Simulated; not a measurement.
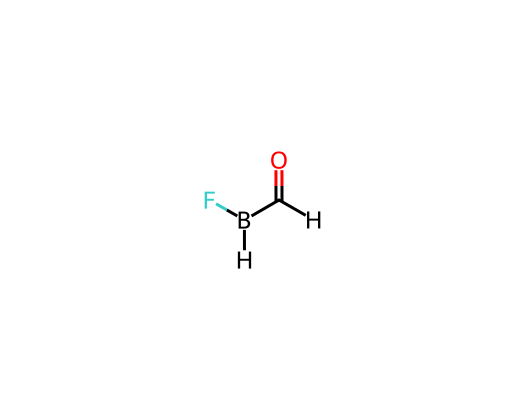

Skeletal drawing of a molecule.

Give its SMILES.

Answer. O=CBF

Give the formula, hydrogens included.

Answer. CH2BFO.

An optimisation with PBE0-D4/def2-TZVP gave a structure of which point group?

Answer. Cs. Other conformers may differ.

The parts below concern this one geometry. Atoms keep their numbers from picture to picture. The geometry was computed by an optimisation with PBE0-D4/def2-TZVP.

Dipole moment

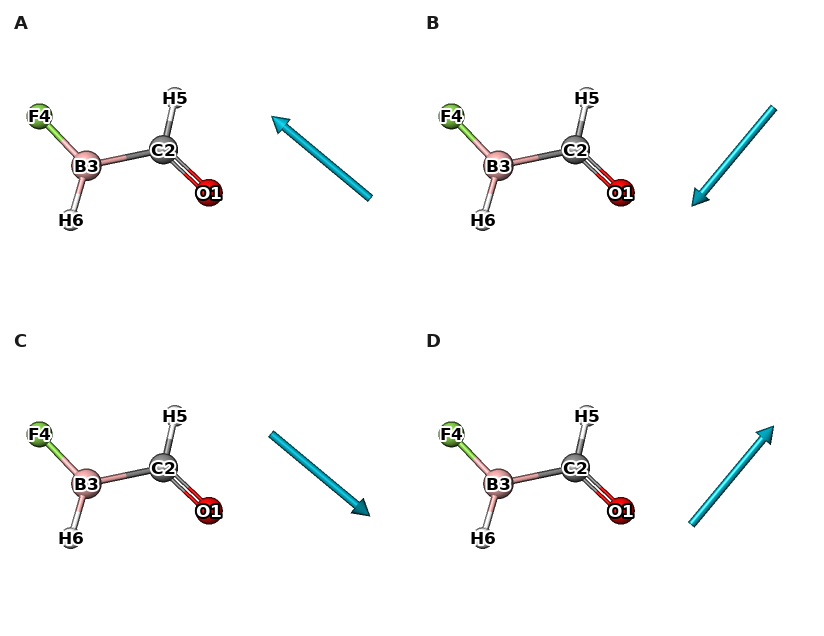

The same molecule four times, each with an arrow. Properties computed with RKS PBE0-D4/def2-TZVP.

Which arrow points along the dipole moment, from the negative to the positive end?

Answer. A. The dipole moment is 1.44 D; it points from the side of O1 to the side of F4 (the outermost atoms at the two ends).

Vibrations

Harmonic vibrations computed with RKS PBE0-D4/def2-TZVP at a stationary point of the same level.

How many vibrational modes are there, and where do they lie?

Answer. 12 modes: 42, 265, 470, 689, 976, 1005, 1090, 1329, 1431, 1792, 2660, 2860 cm⁻¹.

Levels of theory compared

Program: an electronic-structure code.

At this fixed geometry, give vertical IP (eV), HOMO–LUMO gap (eV), HOMO energy (eV) at these levels: B3LYP-D4/def2-TZVPP; PBE-D4/def2-TZVPP; PBE0-D4/def2-TZVPP; r2SCAN-D4/def2-TZVPP; ωB97M-V/def2-TZVPP; ωB97X-V/def2-TZVPP.

```
               level  vertical IP (eV)  HOMO–LUMO gap (eV)  HOMO energy (eV)
 B3LYP-D4/def2-TZVPP             10.26                4.14             −7.32
   PBE-D4/def2-TZVPP              9.90                1.90             −5.92
  PBE0-D4/def2-TZVPP             10.17                4.60             −7.53
r2SCAN-D4/def2-TZVPP              9.97                2.40             −6.22
  ωB97M-V/def2-TZVPP             10.27                9.24             −9.91
  ωB97X-V/def2-TZVPP             10.27                9.45             −9.99
```

Charges

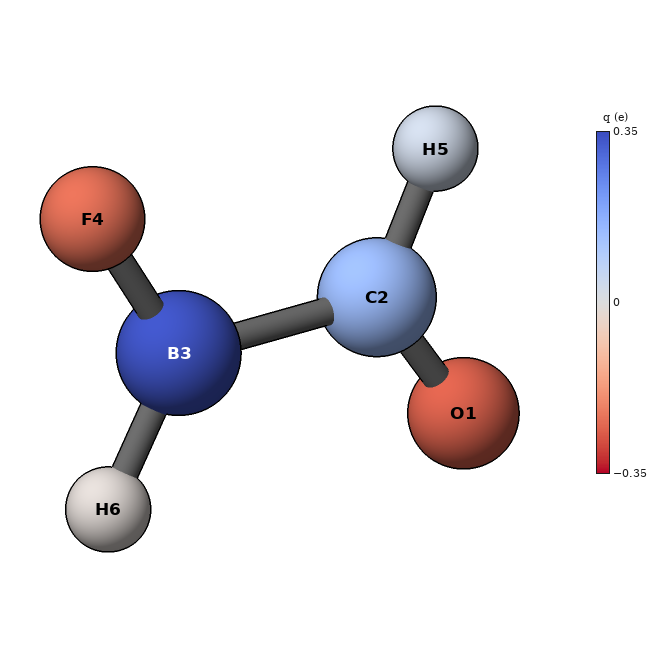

Atoms are coloured by their Mulliken charges. Properties computed with RKS r2SCAN-D4/def2-TZVPP.

Which atom carries the highest charge (most positive or least negative)?

Answer. B3 (0.33 e).

And the lowest?

Answer. O1 (−0.26 e).

Give the Mulliken charges atom by atom.

```csv
atom,value (e)
O1,−0.26
C2,0.14
B3,0.33
F4,−0.24
H5,0.03
H6,−0.01
```

Mulliken values depend strongly on the basis set and can even reverse the polarity of a bond.

Timing: 14 timed runs behind this (inputs of 6 atoms) needed 1 to 74 s of wall time each (median 2.4 s), on 2 threads of Intel Xeon Platinum 8488C. For example: PBE0-D4/def2-TZVPP single point, 1 s; PBE-D4/def2-TZVPP, 1.8 s; PBE0-D4/def2-TZVPP, 2.1 s; wB97X-V/def2-TZVPP single point, 3 s; wB97M-V/def2-TZVPP, 5 s; PBE0-D4/def2-TZVP relaxation, 74 s. Launch command: `dft run in.yaml --threads 2 --pin off --events-out ev --progress --plain --max-ram 4352MiB`. The times give a sense of scale, and aren't a controlled comparison. The hosts were shared with other jobs. The program was a development build.
